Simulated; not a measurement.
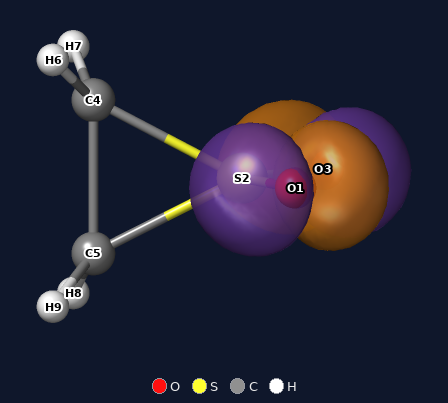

Figure. C2H4O2S (SMILES O=S1(=O)CC1). The HOMO−1 at ±0.2 Å⁻³ᐟ² (orange and purple are the two phases), seen across its widest extent.

Geometry: PBE0-D4/def2-TZVP.

These are results of RKS PBE0-D4/def2-TZVPP, not measurements.

```json
{"atom": "O", "x (Å)": "1.1890", "y (Å)": "-1.2181", "z (Å)": "1.2588"}
{"atom": "S", "x (Å)": "0.5533", "y (Å)": "-0.8448", "z (Å)": "0.0287"}
{"atom": "O", "x (Å)": "0.6792", "y (Å)": "-1.6344", "z (Å)": "-1.1618"}
{"atom": "C", "x (Å)": "0.3521", "y (Å)": "0.8547", "z (Å)": "-0.2211"}
{"atom": "C", "x (Å)": "-0.9306", "y (Å)": "0.0286", "z (Å)": "0.1911"}
{"atom": "H", "x (Å)": "0.7570", "y (Å)": "1.5199", "z (Å)": "0.5323"}
{"atom": "H", "x (Å)": "0.3831", "y (Å)": "1.2147", "z (Å)": "-1.2426"}
{"atom": "H", "x (Å)": "-1.6784", "y (Å)": "-0.1129", "z (Å)": "-0.5801"}
{"atom": "H", "x (Å)": "-1.3046", "y (Å)": "0.1922", "z (Å)": "1.1947"}
```

Q: Where does this orbital lie, and at what energy?

A: Its weight (Hirshfeld) is mainly on O1 (about 40 %), O3 (about 40 %) and S2 (about 10 %). Its energy is −9.23 eV.

The PBE0-D4/def2-TZVPP single point behind this (9 atoms in its input) needed 2.9 s on 2 threads of AMD EPYC 7R13. The command was `dft run in.yaml --threads 2 --pin off --events-out ev --progress --plain --max-ram 22528MiB --backend cpu`. The host was shared, so the time is rough. The program was a development build.
